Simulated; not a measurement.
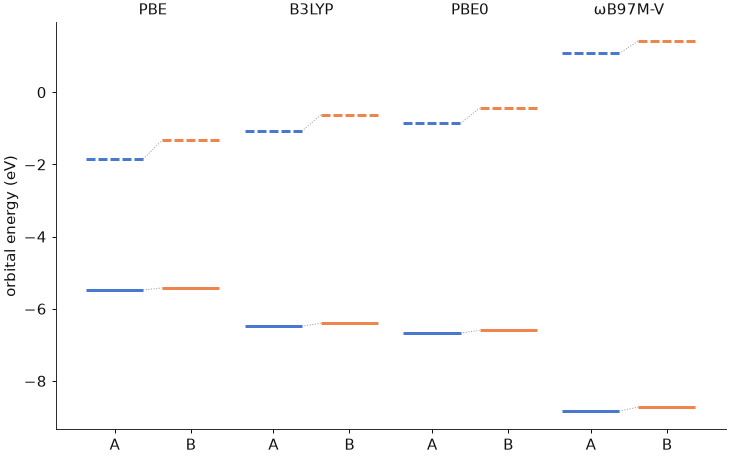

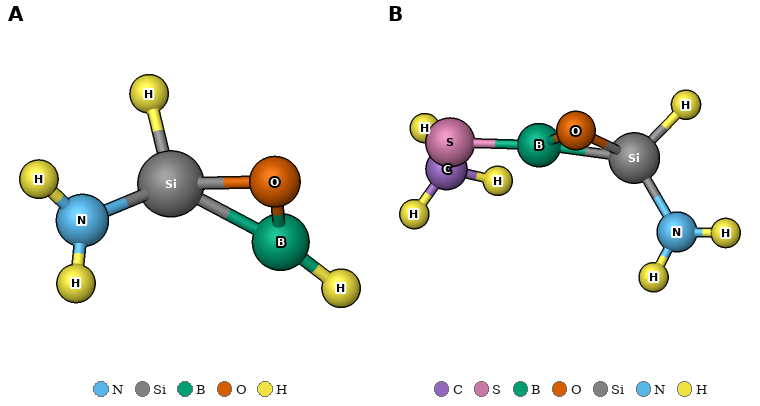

One change: A, BSiNH₄O (SMILES N[Si@@H]1BO1), becomes B, CH₆BNOSSi (SMILES CSB1O[Si@H]1N). H on B is replaced by CH₃S (bound through S). HOMO (solid) and LUMO (dashed) computed in def2-TZVPP at PBE0-D4/def2-TZVP geometries, both minima by their frequencies, gas phase. Empty levels above zero depend strongly on the basis.

**What does the change do to HOMO and LUMO?**

PBE: the HOMO rises by 0.06 eV, the LUMO rises by 0.52 eV, and the separation goes from 3.63 to 4.09 eV. B3LYP: the HOMO rises by 0.08 eV, the LUMO rises by 0.45 eV, and the separation goes from 5.41 to 5.78 eV. PBE0: the HOMO rises by 0.07 eV, the LUMO rises by 0.42 eV, and the separation goes from 5.81 to 6.16 eV. ωB97M-V: the HOMO rises by 0.11 eV, the LUMO rises by 0.34 eV, and the separation goes from 9.91 to 10.14 eV.

**Do the functionals agree on the effect?**

They agree on the direction for both levels; the HOMO shift lies between 0.06 and 0.11 eV and the LUMO shift between 0.34 and 0.52 eV, while the separations themselves differ by up to 6.3 eV between functionals.

Note: one conformer of each flexible molecule.
